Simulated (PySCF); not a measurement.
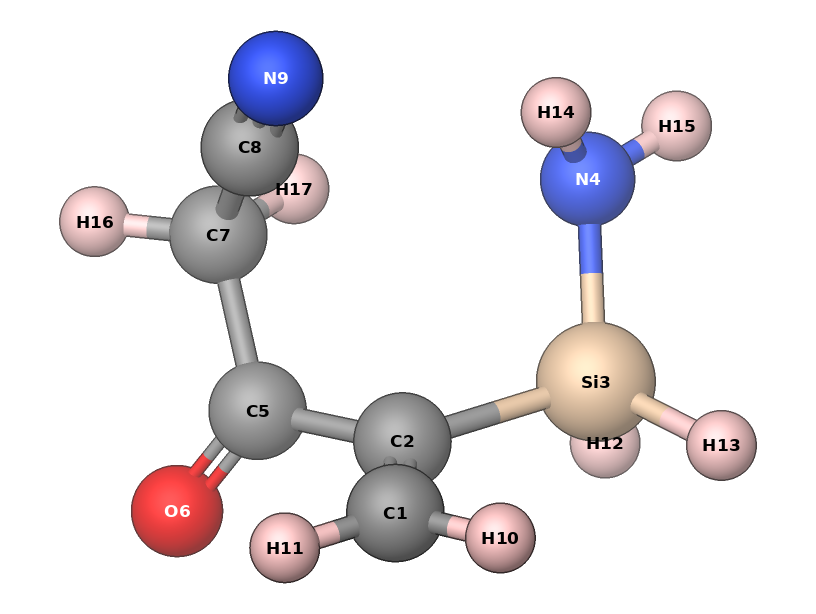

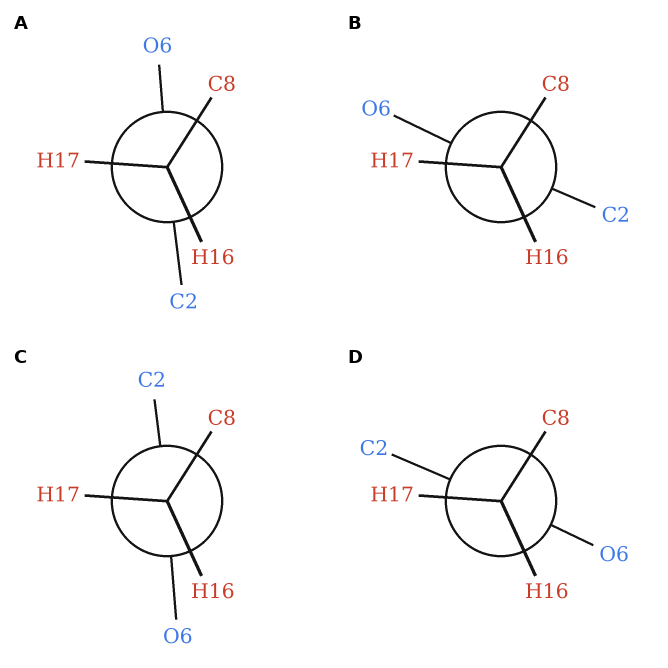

Atoms fade into the background with distance from the viewer. Bonds that would overlap in a projection are set slightly apart. Computed geometry: GFN2-xTB optimisation. No frequency run is at hand to confirm it as a minimum.

**Which Newman projection shows the view along C7–C5, with C7 in front?**

C. The torsion angle C8–C7–C5–O6 is 143°, anticlinal.

Timing: the PBE0/pcSseg-1 NMR shielding run behind this (17 atoms in its input) took 66 s (wall time) on one thread of Arm Neoverse N1, with a peak memory of 0.82 GiB. The host was shared with other jobs, which can slow a run.
